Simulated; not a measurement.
# Ga₂SbP: what the fields show

```cif
data_structure
_symmetry_space_group_name_H-M 'P 1'
_symmetry_Int_Tables_number 1
_cell_length_a 8.1925
_cell_length_b 8.1925
_cell_length_c 8.1925
_cell_angle_alpha 59.778
_cell_angle_beta 59.778
_cell_angle_gamma 59.778
_cell_volume 386.85
loop_
_atom_site_label
_atom_site_type_symbol
_atom_site_fract_x
_atom_site_fract_y
_atom_site_fract_z
_atom_site_occupancy
Ga1 Ga 0.99281 0.99281 0.99281 1
Ga2 Ga 0.00801 0.00801 0.50801 1
Ga3 Ga 0.00801 0.50801 0.00801 1
Ga4 Ga 0.99281 0.49281 0.49281 1
Ga5 Ga 0.50801 0.00801 0.00801 1
Ga6 Ga 0.49281 0.99281 0.49281 1
Ga7 Ga 0.49281 0.49281 0.99281 1
Ga8 Ga 0.50801 0.50801 0.50801 1
Sb1 Sb 0.12426 0.12426 0.12426 1
P1 P 0.12492 0.12492 0.62492 1
P2 P 0.12492 0.62492 0.12492 1
Sb2 Sb 0.12426 0.62426 0.62426 1
P3 P 0.62492 0.12492 0.12492 1
Sb3 Sb 0.62426 0.12426 0.62426 1
Sb4 Sb 0.62426 0.62426 0.12426 1
P4 P 0.62492 0.62492 0.62492 1
```

Space group R3m; a generated structure, not necessarily the stable one.

All numbers below come from DFT PBE, spin-orbit coupling, plane waves, PAW.

Core electrons are frozen (PAW), and the valence fields are smoothed inside the atomic spheres.

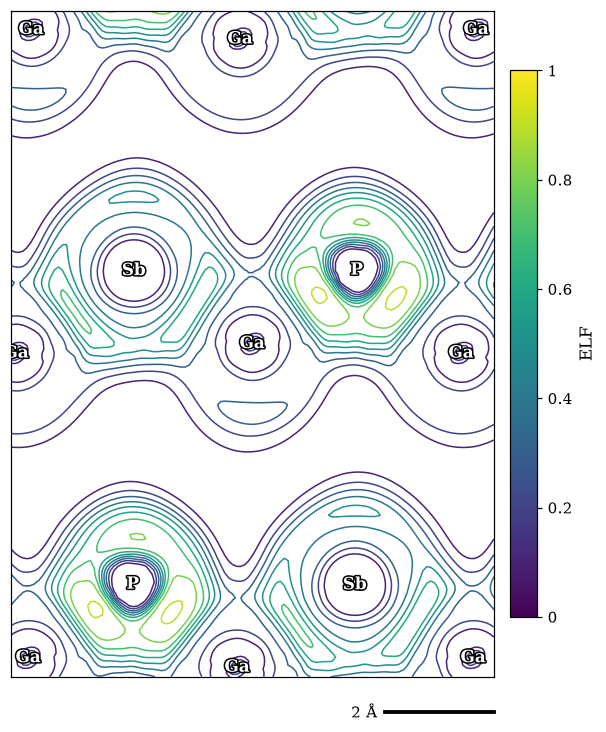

Figure 1. Electron localisation function on the (11̄0) plane of the calculation cell.

Interpret the plot.

Answer.
- Atoms in the plane: Ga, P and Sb.
- Ga–P (2.35 Å): the ELF peaks at about 0.90 in the valence shell of P, 0.8 Å from its nucleus, and is about 0.75 at the midpoint.
- Ga–Sb (2.57 Å): the ELF peaks at about 0.70 between the atoms.
- Ga–P (2.46 Å): the ELF peaks at about 0.90 in the valence shell of P, 0.9 Å from its nucleus, and is about 0.75 at the midpoint.
- Ga–Sb (2.64 Å): the ELF peaks at about 0.70 between the atoms.

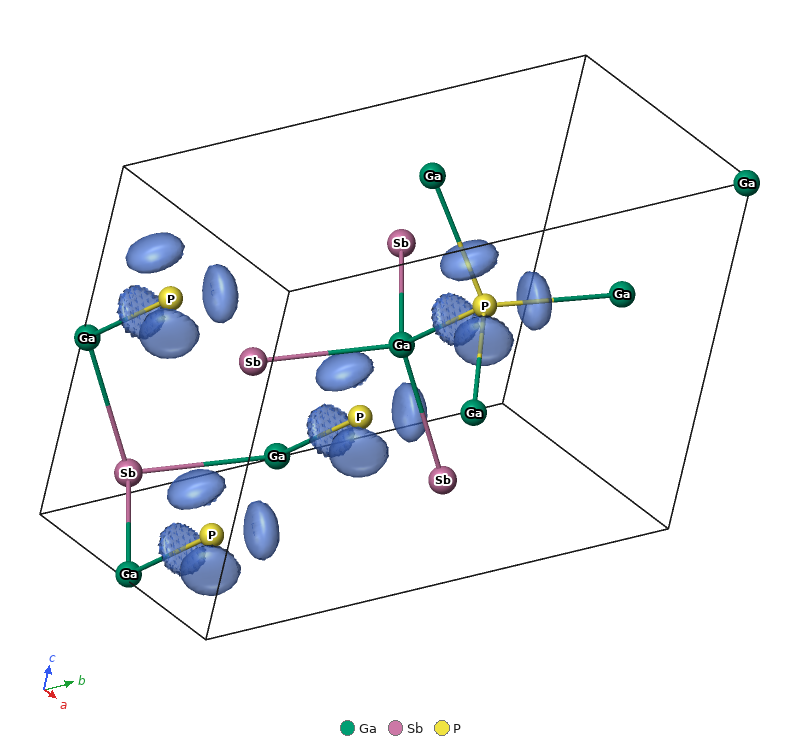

Figure 2. Isosurface of the electron localisation function at 0.85 (blue), seen slightly off an axis. Core shells and regions of very low density are left out. Sticks mark near contacts.

Identify the bonds, lone pairs and shells in this picture.

Answer. The ELF exceeds this value in 16 lobes of the valence shell of P pointing towards Ga (polar bonds), counted in one cell of 16 atoms. Regions shared between cells count once.

The PBE single point with spin-orbit coupling behind this (16 atoms in its input) took 12 s on 16 threads of Intel Xeon 6975P-C (Granite Rapids), with a peak memory of 7.8 GiB. Command: `dft run input.yaml --threads 16 --pin off --max-ram 32768MiB --backend cpu --events-out ev --progress --plain --runs-dir out`. The host was shared with other jobs. The program was a development build.
